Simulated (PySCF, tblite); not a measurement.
# CO₂: protonation, NMR shifts

Wanted: protonation, NMR shifts for CO₂ (`O=C=O`).

Computed with tblite 0.8.0 and PySCF 2.14.0 and routines of our own; the level stands in each step. Atoms count from 0.

## (1) The starting structure

3 atoms, charge 0, multiplicity 1; geometry from: start built from the parent or by distance geometry.

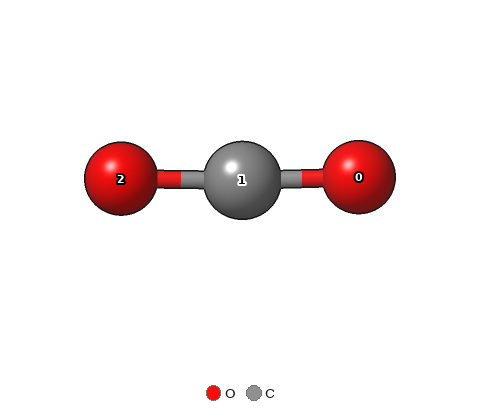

The starting geometry (oxygen red, carbon grey).

## (2) Geometry optimisation with GFN2-xTB

What the job is given:

```
{"job": {"kind": "relax", "xc": "GFN2-xTB", "basis": "xTB"}, "charge": 0, "multiplicity": 1}
O     -1.233600     0.164200    -0.005300
C     -0.008300     0.112700    -0.023000
O      1.264900     0.028500     0.003200
```

Command:

```bash
$ OMP_NUM_THREADS=1 python redox_run.py task.json out
```

One launch serves the whole session: the jobs run in the order shown.

Output:

```text
step      E/eV     max force
  0    -279.38740   10.001
  1    -280.37934    6.484
  2    -280.01268   15.257
  3    -280.40733    3.535
  4    -280.47841    3.049
  5    -280.50669    0.216
  6    -280.50711    0.063
  7    -280.50720    0.040
  8    -280.50727    0.026
  9    -280.50727    0.007
```

Along the way: (the energy doesn't fall at every step)

| step | energy from step 0 (eV) | largest force (eV/Å) |
| --- | --- | --- |
| 0 | 0.0000 | 10.0009 |
| 1 | -0.9919 | 6.4837 |
| 2 | -0.6253 | 15.2571 |
| 3 | -1.0199 | 3.5345 |
| 4 | -1.0910 | 3.0488 |
| 5 | -1.1193 | 0.2158 |
| 6 | -1.1197 | 0.0628 |
| 7 | -1.1198 | 0.0397 |
| 8 | -1.1199 | 0.0262 |
| 9 | -1.1199 | 0.0070 |

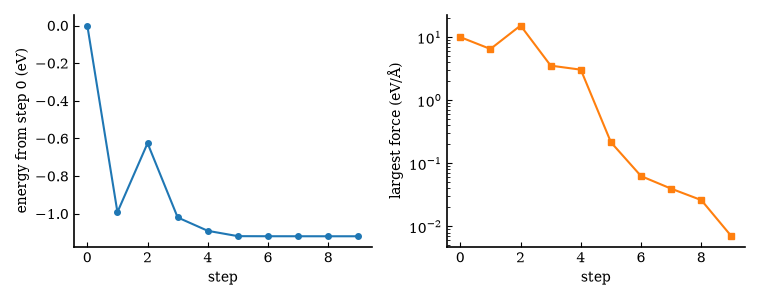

Energy and force, step by step.

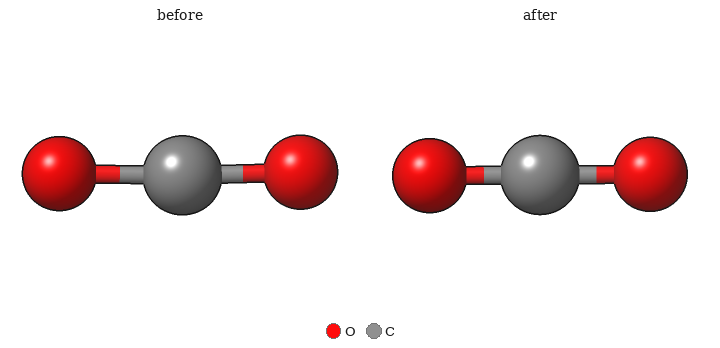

Before and after, at one scale.

Close pairs (by a distance rule), those that changed most:

| bond | before (Å) | after (Å) | change (Å) |
| --- | --- | --- | --- |
| C1–O2 | 1.276 | 1.144 | -0.133 |
| O0–C1 | 1.227 | 1.144 | -0.083 |

The final coordinates are the input of the step that follows.

## (3) Vibrational analysis with GFN2-xTB

What the job is given:

```
{"job": {"kind": "ir", "xc": "GFN2-xTB", "basis": "xTB"}, "charge": 0, "multiplicity": 1}
O     -1.134265     0.163741    -0.012148
C      0.007662     0.101776    -0.008368
O      1.149565     0.039813    -0.004591
```

Output:

```text
mode    cm-1     km/mol
  1     600.6     68.74
  2     600.6     68.74
  3    1425.3      0.00
  4    2594.8   1047.41
ZPE 31.230  H(298)-E 40.762  G(298)-E -23.141 kJ/mol  S 214.33 J/(mol K)
```

Which atoms move in the most intense modes:

| cm⁻¹ | km/mol | atoms |
| --- | --- | --- |
| 601 | 68.7 | C1 73 %, O2 14 %, O0 14 % |
| 601 | 68.7 | C1 73 %, O2 14 %, O0 14 % |
| 2595 | 1047.4 | C1 73 %, O2 14 %, O0 14 % |

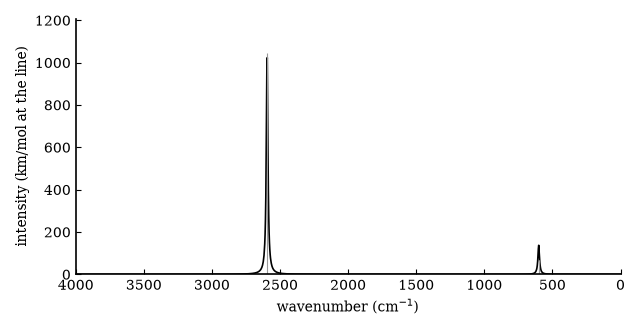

The infrared spectrum from these modes, unscaled. Lines are broadened to a width of 14 cm⁻¹ (Lorentzian).

## (4) Optimising the geometry at PBE0-D3(BJ)/def2-SVP

What the job is given:

```
{"job": {"xc": "PBE0", "basis": "def2-SVP", "d3": "d3bj", "grid": 1, "kind": "geom"}, "charge": 0, "multiplicity": 1}
O     -1.134265     0.163741    -0.012148
C      0.007662     0.101776    -0.008368
O      1.149565     0.039813    -0.004591
```

Output:

```text
step   0  E = -188.24312136  max force = 0.037766
step   1  E = -188.24422032  max force = 0.001420
step   2  E = -188.24422195  max force = 0.000092
optimisation converged
```

Wall time 2.2 s (1 thread of AMD EPYC, shared host).

Along the way:

| step | energy from step 0 (eV) | largest force component (eV/Å) |
| --- | --- | --- |
| 0 | 0.0000 | 1.9420 |
| 1 | -0.0299 | 0.0730 |
| 2 | -0.0299 | 0.0047 |

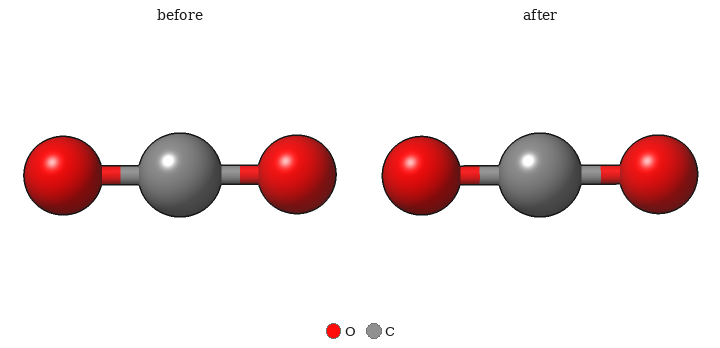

The geometry before (left) and after (right).

Distances of close pairs at the start and the end, largest changes first:

| bond | before (Å) | after (Å) | change (Å) |
| --- | --- | --- | --- |
| C1–O2 | 1.144 | 1.159 | +0.016 |
| O0–C1 | 1.144 | 1.159 | +0.016 |

The final coordinates are the input of the step that follows.

| at the end point | value |
| --- | --- |
| point group (found at 0.08 Å tolerance) | Dinfh |
| rotational constants (GHz, main isotopes) | 11.755, 11.755 |
| dipole moment (D) | 0.00 |

## (5) Harmonic vibrations (CO₂): PBE0-D3(BJ)/def2-SVP

What the job is given:

```
{"job": {"xc": "PBE0", "basis": "def2-SVP", "d3": "d3bj", "grid": 2, "kind": "hessian"}, "charge": 0, "multiplicity": 1}
O     -1.150141     0.163743    -0.012205
C      0.007499     0.102015    -0.008349
O      1.165122     0.040287    -0.004493
```

Output:

```text
coarse grid: 3264 points
cycle   1  E = -188.0722581558  dE =  6.158e-01  |g| = 8.449e-01  |ddm| = 2.255e+00
cycle   2  E = -187.8418390360  dE =  2.304e-01  |g| = 1.423e+00  |ddm| = 1.320e+00
cycle   3  E = -188.2050535940  dE = -3.632e-01  |g| = 2.158e-02  |ddm| = 8.550e-01
cycle   4  E = -188.2051453860  dE = -9.179e-05  |g| = 8.507e-03  |ddm| = 2.846e-02
cycle   5  E = -188.2051611070  dE = -1.572e-05  |g| = 1.625e-03  |ddm| = 8.730e-03
cycle   6  E = -188.2051615158  dE = -4.088e-07  |g| = 2.740e-04  |ddm| = 8.690e-04
final grid: 33624 points
cycle   7  E = -188.2442126137  dE =  5.876e-06  |g| = 1.065e-02  |ddm| = 1.439e-02
cycle   8  E = -188.2441792395  dE =  3.337e-05  |g| = 1.738e-02  |ddm| = 1.565e-02
cycle   9  E = -188.2442324854  dE = -5.325e-05  |g| = 4.443e-04  |ddm| = 9.909e-03
cycle  10  E = -188.2442325141  dE = -2.861e-08  |g| = 2.585e-04  |ddm| = 4.425e-04
cycle  11  E = -188.2442325269  dE = -1.280e-08  |g| = 2.997e-05  |ddm| = 1.683e-04
cycle  12  E = -188.2442325270  dE = -1.750e-10  |g| = 9.844e-07  |ddm| = 2.012e-05
cycle  13  E = -188.2442325270  dE = -9.095e-13  |g| = 6.627e-08  |ddm| = 1.149e-06
converged SCF energy = -188.2442325270

mode    cm-1
  1     667.3
  2     667.3
  3    1414.7
  4    2517.5
ZPE 31.503  H(298)-E 40.862  G(298)-E -22.856 kJ/mol  S 213.71 J/(mol K)
```

Run time: 7.9 s. Hardware: 1 thread of AMD EPYC, shared host; peak memory 0.5 GiB.

Zero-point energy 31.50 kJ/mol (xTB gave 31.23).

## (6) Single point (CO₂): wB97X-D3(BJ)/def2-TZVP

Geometry: PBE0-D3(BJ)/def2-SVP.

What the job is given:

```
{"job": {"kind": "sp", "xc": "wB97X", "basis": "def2-TZVP", "d3": "d3bj", "grid": 2}, "charge": 0, "multiplicity": 1}
O     -1.150141     0.163743    -0.012205
C      0.007499     0.102015    -0.008349
O      1.165122     0.040287    -0.004493
```

Output:

```text
coarse grid: 3264 points
cycle   1  E = -188.5474535249  dE =  6.274e-01  |g| = 8.813e-01  |ddm| = 1.769e+00
cycle   2  E = -188.4997719670  dE =  4.768e-02  |g| = 1.111e+00  |ddm| = 8.204e-01
cycle   3  E = -188.6939698069  dE = -1.942e-01  |g| = 3.765e-02  |ddm| = 4.183e-01
cycle   4  E = -188.6942236633  dE = -2.539e-04  |g| = 1.123e-02  |ddm| = 2.805e-02
cycle   5  E = -188.6942543227  dE = -3.066e-05  |g| = 2.391e-03  |ddm| = 8.133e-03
cycle   6  E = -188.6942561590  dE = -1.836e-06  |g| = 4.215e-04  |ddm| = 2.349e-03
final grid: 33624 points
cycle   7  E = -188.6983283822  dE = -1.720e-05  |g| = 5.480e-03  |ddm| = 2.303e-02
cycle   8  E = -188.6983271940  dE =  1.188e-06  |g| = 6.095e-03  |ddm| = 3.934e-03
cycle   9  E = -188.6983326913  dE = -5.497e-06  |g| = 2.842e-04  |ddm| = 2.245e-03
cycle  10  E = -188.6983327072  dE = -1.585e-08  |g| = 7.677e-05  |ddm| = 1.791e-04
cycle  11  E = -188.6983327083  dE = -1.112e-09  |g| = 1.893e-05  |ddm| = 5.350e-05
converged SCF energy = -188.6983327083
```

Wall time 1.6 s (1 thread of AMD EPYC, shared host).

## (7) Geometry optimisation with GFN2-xTB

This step treats CHO₂+, `O=C=[OH+]`.

What the job is given:

```
{"job": {"kind": "relax", "xc": "GFN2-xTB", "basis": "xTB"}, "charge": 1, "multiplicity": 1}
O     -1.133900     0.157600    -0.017500
C     -0.003200     0.110700    -0.031400
O      1.182600     0.032700    -0.001300
H     -2.139200     0.254100    -0.063700
```

Output:

```text
step      E/eV     max force
  0    -278.75227   11.376
  1    -274.26346   58.020
  2    -278.90972    5.092
  3    -278.88946    8.329
  4    -279.11472    1.793
  5    -279.13060    0.769
  6    -279.13613    0.220
  7    -279.13655    0.114
  8    -279.13887    0.501
  9    -279.14539    1.564
 10    -279.06558    6.508
 11    -279.14983    2.036
 12    -279.15428    2.467
 13    -279.07615    1.712
 14    -279.15472    2.520
 15    -279.17000    3.765
 16    -279.18593    3.834
 17    -279.20948    2.066
 18    -279.21386    2.189
 19    -279.21725    2.133
 20    -279.22777    1.219
 21    -279.22982    0.667
 22    -279.23085    0.264
 23    -279.23149    0.077
 24    -279.23184    0.076
 25    -279.23189    0.033
 26    -279.23190    0.011
 27    -279.23190    0.007
```

Step by step: (the energy doesn't fall at every step)

| step | energy from step 0 (eV) | largest force (eV/Å) |
| --- | --- | --- |
| 0 | 0.0000 | 11.3761 |
| 1 | 4.4888 | 58.0199 |
| 2 | -0.1574 | 5.0915 |
| 3 | -0.1372 | 8.3291 |
| 4 | -0.3624 | 1.7931 |
| 5 | -0.3783 | 0.7685 |
| 6 | -0.3839 | 0.2201 |
| 7 | -0.3843 | 0.1140 |
| 8 | -0.3866 | 0.5013 |
| 9 | -0.3931 | 1.5641 |
| 10 | -0.3133 | 6.5080 |
| 11 | -0.3976 | 2.0361 |
| 12 | -0.4020 | 2.4668 |
| 13 | -0.3239 | 1.7120 |
| 14 | -0.4024 | 2.5205 |
| 15 | -0.4177 | 3.7654 |
| 16 | -0.4337 | 3.8344 |
| 17 | -0.4572 | 2.0655 |
| 18 | -0.4616 | 2.1891 |
| 19 | -0.4650 | 2.1331 |
| 20 | -0.4755 | 1.2194 |
| 21 | -0.4776 | 0.6674 |
| 22 | -0.4786 | 0.2645 |
| 23 | -0.4792 | 0.0770 |
| 24 | -0.4796 | 0.0761 |
| 25 | -0.4796 | 0.0328 |
| 26 | -0.4796 | 0.0106 |
| 27 | -0.4796 | 0.0073 |

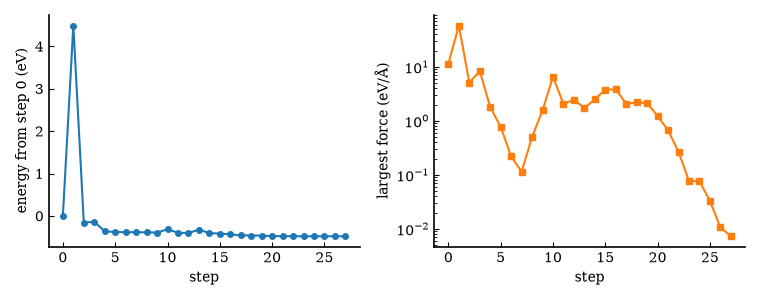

Energy and force, step by step.

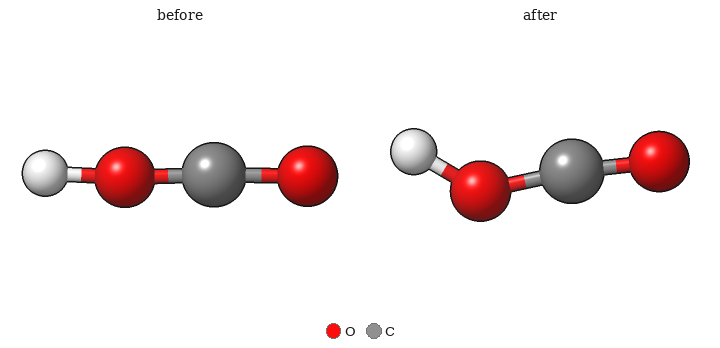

The geometry before (left) and after (right).

Distances of close pairs at the start and the end, largest changes first:

| bond | before (Å) | after (Å) | change (Å) |
| --- | --- | --- | --- |
| C1–O2 | 1.189 | 1.114 | -0.075 |
| O0–C1 | 1.132 | 1.187 | +0.055 |
| O0–H3 | 1.011 | 0.985 | -0.026 |

The end geometry stands in the next job.

## (8) Harmonic vibrations with GFN2-xTB

What the job is given:

```
{"job": {"kind": "ir", "xc": "GFN2-xTB", "basis": "xTB"}, "charge": 1, "multiplicity": 1}
O     -1.181092    -0.024403     0.163111
C     -0.010638     0.088788    -0.000276
O      1.100851     0.113758    -0.073841
H     -2.002927     0.376941    -0.202891
```

Output:

```text
mode    cm-1     km/mol
  1     530.0    125.39
  2     577.5      6.59
  3     688.3    388.20
  4    1344.4     29.66
  5    2553.4    837.25
  6    3135.2    653.41
ZPE 52.808  H(298)-E 64.043  G(298)-E -7.096 kJ/mol  S 238.60 J/(mol K)
```

Which atoms move in the most intense modes:

| cm⁻¹ | km/mol | atoms |
| --- | --- | --- |
| 530 | 125.4 | H3 44 %, C1 41 %, O2 13 % |
| 578 | 6.6 | C1 70 %, O2 16 % |
| 688 | 388.2 | H3 46 %, C1 32 %, O0 19 % |
| 1344 | 29.7 | O0 53 %, O2 41 % |
| 2553 | 837.2 | C1 71 %, O2 23 % |
| 3135 | 653.4 | H3 94 % |

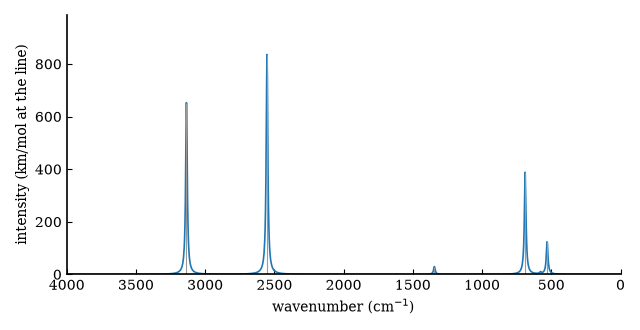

The infrared spectrum from these modes, unscaled. Lines are broadened to a width of 14 cm⁻¹ (Lorentzian).

## (9) Geometry optimisation at PBE0-D3(BJ)/def2-SVP

This step treats CHO₂+, `O=C=[OH+]`.

What the job is given:

```
{"job": {"xc": "PBE0", "basis": "def2-SVP", "d3": "d3bj", "grid": 1, "kind": "geom"}, "charge": 1, "multiplicity": 1}
O     -1.181092    -0.024403     0.163111
C     -0.010638     0.088788    -0.000276
O      1.100851     0.113758    -0.073841
H     -2.002927     0.376941    -0.202891
```

Output:

```text
step   0  E = -188.45606872  max force = 0.029196
step   1  E = -188.45871453  max force = 0.011125
step   2  E = -188.45885524  max force = 0.002311
step   3  E = -188.45889016  max force = 0.000093
step   4  E = -188.45889044  max force = 0.000037
optimisation converged
```

Wall time 4.1 s (1 thread of AMD EPYC, shared host).

Along the way:

| step | energy from step 0 (eV) | largest force component (eV/Å) |
| --- | --- | --- |
| 0 | 0.0000 | 1.5013 |
| 1 | -0.0720 | 0.5721 |
| 2 | -0.0758 | 0.1188 |
| 3 | -0.0768 | 0.0048 |
| 4 | -0.0768 | 0.0019 |

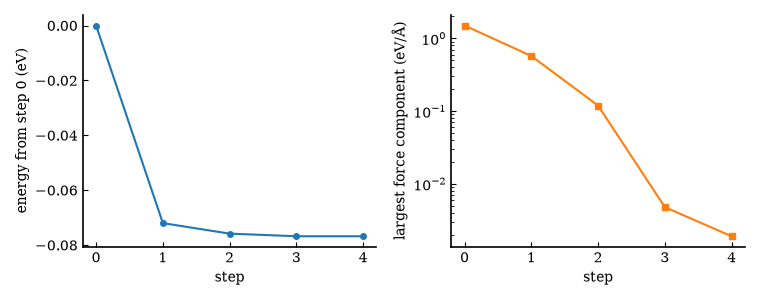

Energy and largest force along the relaxation.

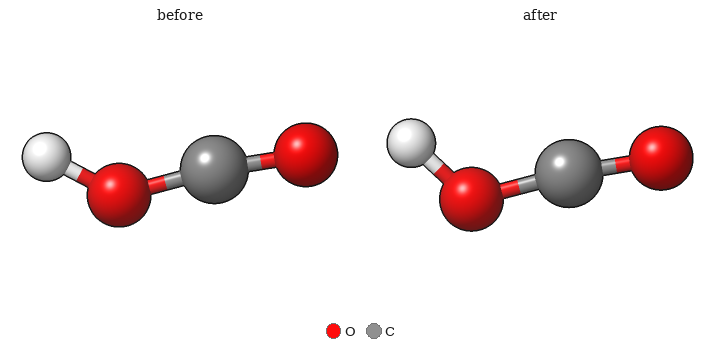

The geometry before (left) and after (right).

Distances of close pairs at the start and the end, largest changes first:

| bond | before (Å) | after (Å) | change (Å) |
| --- | --- | --- | --- |
| O0–C1 | 1.187 | 1.214 | +0.026 |
| C1–O2 | 1.114 | 1.123 | +0.009 |
| O0–H3 | 0.985 | 0.990 | +0.004 |

The end geometry stands in the next job.

| at the end point | value |
| --- | --- |
| point group (found at 0.08 Å tolerance) | Cs |
| rotational constants (GHz, main isotopes) | 822.8, 10.841, 10.700 |

## (10) Harmonic vibrations (CHO2+): PBE0-D3(BJ)/def2-SVP

What the job is given:

```
{"job": {"xc": "PBE0", "basis": "def2-SVP", "d3": "d3bj", "grid": 2, "kind": "hessian"}, "charge": 1, "multiplicity": 1}
O     -1.238192    -0.062974     0.201239
C     -0.040783     0.049588     0.038963
O      1.079175     0.080262    -0.037421
H     -1.892250     0.471608    -0.314217
```

Output:

```text
coarse grid: 3880 points
cycle   1  E = -188.2866078840  dE =  1.104e+00  |g| = 7.943e-01  |ddm| = 2.353e+00
cycle   2  E = -187.8446785815  dE =  4.419e-01  |g| = 1.748e+00  |ddm| = 1.526e+00
cycle   3  E = -188.4056346173  dE = -5.610e-01  |g| = 2.850e-01  |ddm| = 1.083e+00
cycle   4  E = -188.4201697659  dE = -1.454e-02  |g| = 7.933e-02  |ddm| = 2.117e-01
cycle   5  E = -188.4213298895  dE = -1.160e-03  |g| = 9.040e-03  |ddm| = 4.542e-02
cycle   6  E = -188.4213441542  dE = -1.426e-05  |g| = 1.684e-03  |ddm| = 6.445e-03
cycle   7  E = -188.4213447525  dE = -5.983e-07  |g| = 3.293e-04  |ddm| = 1.514e-03
final grid: 39000 points
cycle   8  E = -188.4588808530  dE =  3.234e-06  |g| = 1.058e-02  |ddm| = 1.459e-02
cycle   9  E = -188.4588179030  dE =  6.295e-05  |g| = 2.134e-02  |ddm| = 1.752e-02
cycle  10  E = -188.4588996052  dE = -8.170e-05  |g| = 2.546e-03  |ddm| = 1.247e-02
cycle  11  E = -188.4589008273  dE = -1.222e-06  |g| = 1.619e-04  |ddm| = 1.510e-03
cycle  12  E = -188.4589008324  dE = -5.100e-09  |g| = 3.288e-05  |ddm| = 1.499e-04
cycle  13  E = -188.4589008326  dE = -2.509e-10  |g| = 8.217e-06  |ddm| = 3.255e-05
cycle  14  E = -188.4589008326  dE = -1.489e-11  |g| = 5.531e-07  |ddm| = 6.132e-06
converged SCF energy = -188.4589008326

mode    cm-1
  1     537.0
  2     595.7
  3     923.8
  4    1320.6
  5    2567.6
  6    3566.8
ZPE 56.891  H(298)-E 67.910  G(298)-E -3.578 kJ/mol  S 239.77 J/(mol K)
```

Run time: 12 s. Hardware: 1 thread of AMD EPYC, shared host; peak memory 0.63 GiB.

Zero-point energy 56.89 kJ/mol (xTB gave 52.81).

## (11) Single point (CHO2+): wB97X-D3(BJ)/def2-TZVP

Geometry: PBE0-D3(BJ)/def2-SVP.

What the job is given:

```
{"job": {"kind": "sp", "xc": "wB97X", "basis": "def2-TZVP", "d3": "d3bj", "grid": 2}, "charge": 1, "multiplicity": 1}
O     -1.238192    -0.062974     0.201239
C     -0.040783     0.049588     0.038963
O      1.079175     0.080262    -0.037421
H     -1.892250     0.471608    -0.314217
```

Output:

```text
coarse grid: 3880 points
cycle   1  E = -188.7476373957  dE =  1.163e+00  |g| = 8.512e-01  |ddm| = 1.794e+00
cycle   2  E = -188.6556019811  dE =  9.204e-02  |g| = 1.240e+00  |ddm| = 9.420e-01
cycle   3  E = -188.9066436597  dE = -2.510e-01  |g| = 1.485e-01  |ddm| = 5.056e-01
cycle   4  E = -188.9097446710  dE = -3.101e-03  |g| = 6.147e-02  |ddm| = 8.474e-02
cycle   5  E = -188.9103499523  dE = -6.053e-04  |g| = 1.473e-02  |ddm| = 3.201e-02
cycle   6  E = -188.9103883558  dE = -3.840e-05  |g| = 2.248e-03  |ddm| = 8.465e-03
cycle   7  E = -188.9103906145  dE = -2.259e-06  |g| = 6.490e-04  |ddm| = 2.625e-03
final grid: 39000 points
cycle   8  E = -188.9131056044  dE = -2.125e-05  |g| = 5.450e-03  |ddm| = 1.962e-02
cycle   9  E = -188.9131024891  dE =  3.115e-06  |g| = 6.996e-03  |ddm| = 4.287e-03
cycle  10  E = -188.9131099724  dE = -7.483e-06  |g| = 7.257e-04  |ddm| = 2.728e-03
cycle  11  E = -188.9131100519  dE = -7.950e-08  |g| = 2.997e-04  |ddm| = 3.862e-04
cycle  12  E = -188.9131100673  dE = -1.545e-08  |g| = 5.730e-05  |ddm| = 1.343e-04
cycle  13  E = -188.9131100682  dE = -9.323e-10  |g| = 1.240e-05  |ddm| = 4.287e-05
converged SCF energy = -188.9131100682
```

Wall time 2.1 s (1 thread of AMD EPYC, shared host).

## (12) Single point (CO₂): wB97X-D3(BJ)/def2-TZVP in acetone

Geometry: PBE0-D3(BJ)/def2-SVP.

What the job is given:

```
{"job": {"kind": "sp", "xc": "wB97X", "basis": "def2-TZVP", "d3": "d3bj", "grid": 2, "solvent": "acetone"}, "charge": 0, "multiplicity": 1}
O     -1.150141     0.163743    -0.012205
C      0.007499     0.102015    -0.008349
O      1.165122     0.040287    -0.004493
```

Output:

```text
final grid: 33624 points
cycle   1  E = -188.7011124222  dE = -1.331e-04  |g| = 1.829e-02  |ddm| = 4.244e-02
cycle   2  E = -188.7011063639  dE =  6.058e-06  |g| = 2.001e-02  |ddm| = 1.640e-02
cycle   3  E = -188.7011696699  dE = -6.331e-05  |g| = 1.211e-03  |ddm| = 7.998e-03
cycle   4  E = -188.7011699987  dE = -3.288e-07  |g| = 3.169e-04  |ddm| = 2.003e-03
cycle   5  E = -188.7011700383  dE = -3.965e-08  |g| = 1.930e-05  |ddm| = 1.010e-03
cycle   6  E = -188.7011700385  dE = -1.431e-10  |g| = 9.741e-06  |ddm| = 6.892e-05
converged SCF energy = -188.7011700385
```

Wall time 1.4 s (1 thread of AMD EPYC, shared host).

## (13) Single point (CHO₂+): wB97X-D3(BJ)/def2-TZVP in acetone

Geometry: PBE0-D3(BJ)/def2-SVP.

What the job is given:

```
{"job": {"kind": "sp", "xc": "wB97X", "basis": "def2-TZVP", "d3": "d3bj", "grid": 2, "solvent": "acetone"}, "charge": 1, "multiplicity": 1}
O     -1.238192    -0.062974     0.201239
C     -0.040783     0.049588     0.038963
O      1.079175     0.080262    -0.037421
H     -1.892250     0.471608    -0.314217
```

Output:

```text
final grid: 39000 points
cycle   1  E = -189.0315037448  dE = -1.018e-03  |g| = 5.273e-02  |ddm| = 9.577e-02
cycle   2  E = -189.0311799360  dE =  3.238e-04  |g| = 7.008e-02  |ddm| = 4.737e-02
cycle   3  E = -189.0319735714  dE = -7.936e-04  |g| = 3.917e-03  |ddm| = 2.763e-02
cycle   4  E = -189.0319774018  dE = -3.830e-06  |g| = 1.845e-03  |ddm| = 5.249e-03
cycle   5  E = -189.0319780543  dE = -6.525e-07  |g| = 6.083e-04  |ddm| = 1.667e-03
cycle   6  E = -189.0319781245  dE = -7.012e-08  |g| = 4.581e-05  |ddm| = 4.830e-04
cycle   7  E = -189.0319781257  dE = -1.191e-09  |g| = 7.226e-06  |ddm| = 8.315e-05
converged SCF energy = -189.0319781257
```

Run time: 1.8 s. Hardware: 1 thread of AMD EPYC, shared host.

(Part 1 of 2 ends here.)
